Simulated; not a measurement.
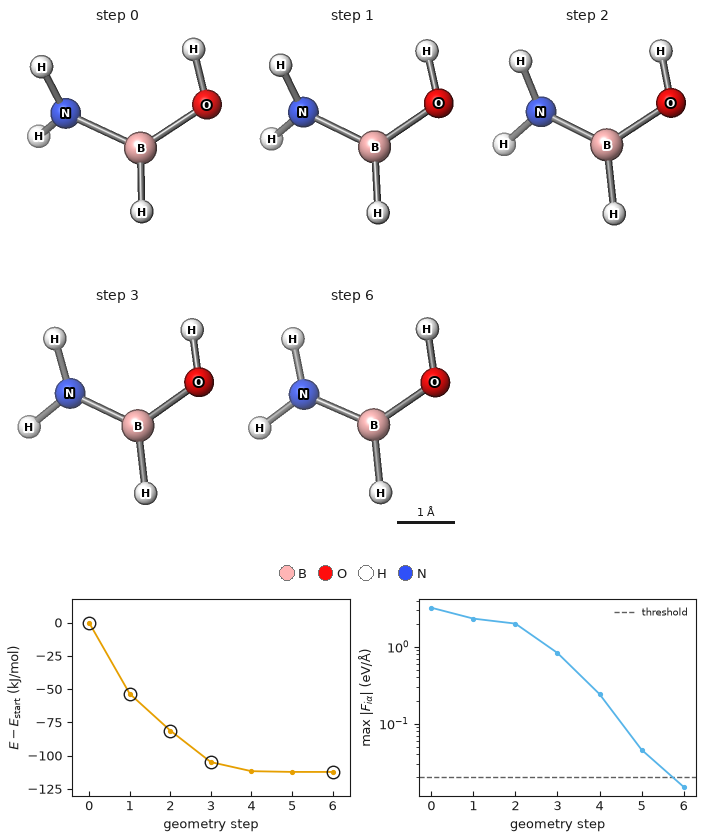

Frames of a relaxation of BNH4O, marked on the history of the run. A ball-and-stick model, seen at a tilt.

The run prepares the start of a later molecular dynamics calculation, from a guessed geometry.

Theory: RKS PBE0/def2-SVP. Set-up: no spin polarisation; force threshold 0.02 eV/Å; at most 40 steps.

**Describe the path.**

Over 6 geometry steps the energy falls by 112.2 kJ/mol. The largest force component goes from 3.2 to 0.015 eV/Å. The atom that moves furthest after the best rigid fit is an H atom (0.71 Å). Largest moves by element: H 0.71 Å, O 0.25 Å, B 0.12 Å, N 0.06 Å. Near-neighbour distances that change, for instance: B–N 1.550 → 1.406 Å, H–N 1.060 → 1.010 Å, H–O 1.010 → 0.962 Å, B–O 1.410 → 1.365 Å. Bond angles that change, for instance: H–N–H 120.0° → 113.5°, B–N–H 120.0° → 125.0°, B–O–H 109.5° → 113.9°. Among other motions, groups turn about B–N by about 65°. The run took 5 s on 1 thread of AMD EPYC 9R45 96-Core Processor (Zen 5), with other jobs on the host, peak memory 0.15 GiB. From step 0 to 1: the O atom moves most (0.20 Å), energy −53.4 kJ/mol. From step 1 to 2: an H atom moves most (0.19 Å), energy −27.7 kJ/mol. From step 2 to 3: H atoms move most (0.20 Å), energy −23.7 kJ/mol. From step 3 to 6: an H atom moves most (0.21 Å), energy −7.41 kJ/mol.
